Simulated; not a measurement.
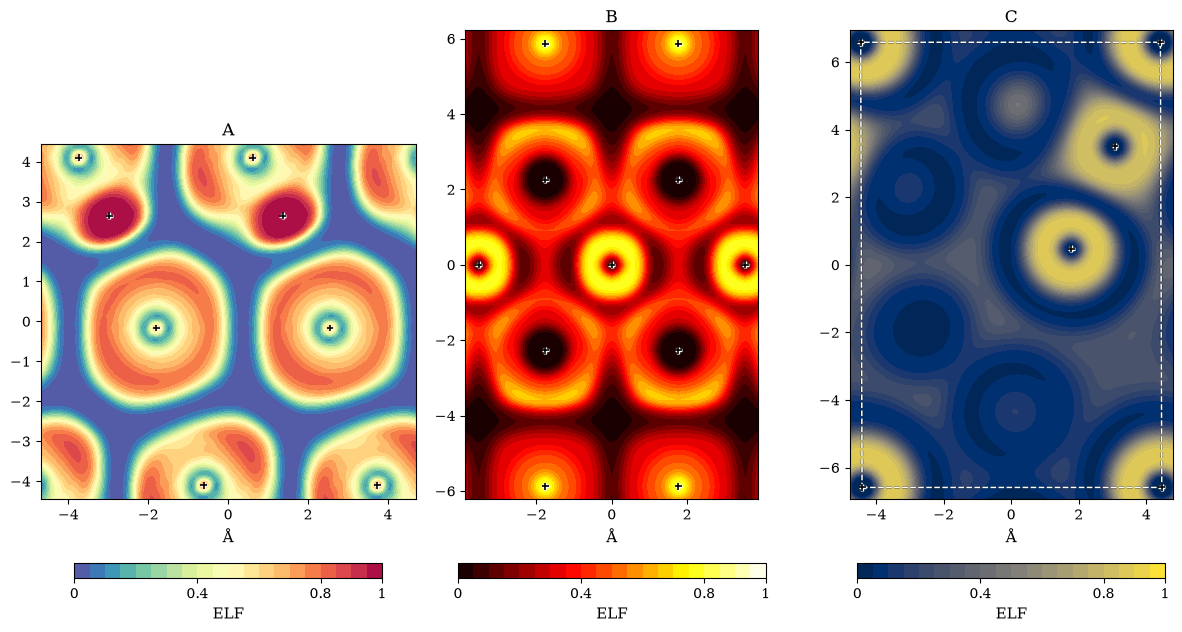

The electron localisation function of 3 systems, each on a plane through atoms (crosses mark nuclei in the plane).

These are results of DFT PBE, scalar-relativistic, plane waves, PAW, not measurements.

System 1: NbHg3Sb4, the (110) plane of the conventional cell. Space group P4/mmm; a generated structure, not necessarily the stable one; computed without spin polarisation.

```yaml
crystal:
  lattice:
    - [8.29925, 0.00000, 0.00000]
    - [0.00000, 8.29925, 0.00000]
    - [0.00000, 0.00000, 3.53637]
  atoms:
    - { symbol: Nb, position: [0.00000, 0.00000, 0.00000] }
    - { symbol: Hg, position: [0.00000, 0.50000, 0.00000] }
    - { symbol: Hg, position: [0.50000, 0.00000, 0.00000] }
    - { symbol: Hg, position: [0.50000, 0.50000, 0.50000] }
    - { symbol: Sb, position: [0.80740, 0.80740, 0.50000] }
    - { symbol: Sb, position: [0.19260, 0.19260, 0.50000] }
    - { symbol: Sb, position: [0.19260, 0.80740, 0.50000] }
    - { symbol: Sb, position: [0.80740, 0.19260, 0.50000] }
```

System 2: ZnH2I4, the (010) plane of the conventional cell. Space group P1; a cell that goes back to a database of computed crystals (as listed there, or changed since), not necessarily the ambient phase; a generated structure, not necessarily the stable one.

```
CELL_PARAMETERS angstrom
4.34446 -0.08129 0.12162
1.70974 7.22100 -0.12516
1.02626 1.60760 8.07086
ATOMIC_POSITIONS crystal
Zn 0.32949 0.37658 0.44706
H 0.37995 0.00182 0.26456
H 0.78956 0.71601 0.72654
I 0.15173 0.73351 0.38088
I 0.45679 0.21433 0.16489
I 0.56265 0.72414 0.90239
I 0.82983 0.23361 0.61369
```

System 3: Cs3Rb3B, the (011) plane of the conventional cell. Space group P1; a generated structure, not necessarily the stable one; changed on purpose from its base cell (the structure that the rattled cell fell into); computed without spin polarisation.

Which map belongs to which system?

Answer. Panel A is system 2, ZnH2I4: the plane holds H and I. I–H (1.64 Å): the ELF climbs to about 1 towards the hydrogen, as it does in any bond to H. Panel B is system 1, NbHg3Sb4: the plane holds Nb, Hg and Sb. Nb–Sb (2.87 Å): the ELF is about 0.45 at the midpoint. Panel C is system 3, Cs3Rb3B: the plane holds Cs, Rb and B. Rb–B (3.30 Å): the ELF peaks at about 0.85 in the valence shell of B, 0.9 Å from its nucleus, and drops to about 0.05 between the two atoms (no localised pair shows between them).

Wall time of the runs: PBE cell relaxation (2 runs, 7 to 8 atoms), 78 s to 10 min each on 1 to 3 threads of Arm Neoverse V1; PBE single point (7 atoms), 6.5 min on one thread of Arm Neoverse V2. Launch command of the longest: `dft run input.yaml --threads 1 --pin off --max-ram 2560MiB --backend cpu --events-out ev --progress --plain --runs-dir out`. This isn't a like-for-like benchmark. The hosts were shared, so the times are rough. The program was a development build.
